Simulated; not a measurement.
# Band structure of 1T-SnF₂ monolayer in an electric field

1T-SnF₂ monolayer, a = 3.888 Å in the plane. A PBE calculation by the program (a plane-wave cutoff of 420 eV and 18 × 18 × 1 k-points). The field stands at right angles to the layer. Each panel has its zero at its own valence-band top.

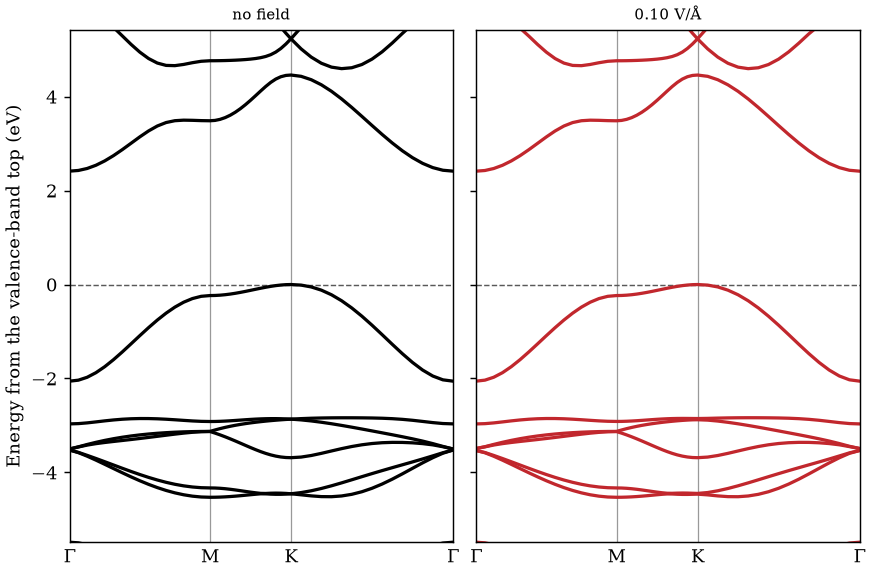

| field | gap on the path (eV) | smallest vertical gap (eV) | valence top | conduction bottom |
| --- | --- | --- | --- | --- |
| no field | 2.41 | 3.72 | K | Γ |
| 0.10 V/Å | 2.41 | 3.72 | K | Γ |

The gap on this path changes by less than 0.01 eV. Gaps from PBE tend to fall short of measured ones, often by a third or more. Spin–orbit coupling is left out.

Run times and hardware (PBE-D3(BJ), SnF2, 3 atoms, k-mesh 18×18×1, cutoff 420 eV), all on 2 threads of AMD EPYC 9R45 (Zen 5), shared host:

| run | wall time |
| --- | --- |
| SCF, bands and DOS | 4.6 s |
| SCF and bands | 4.6 s |
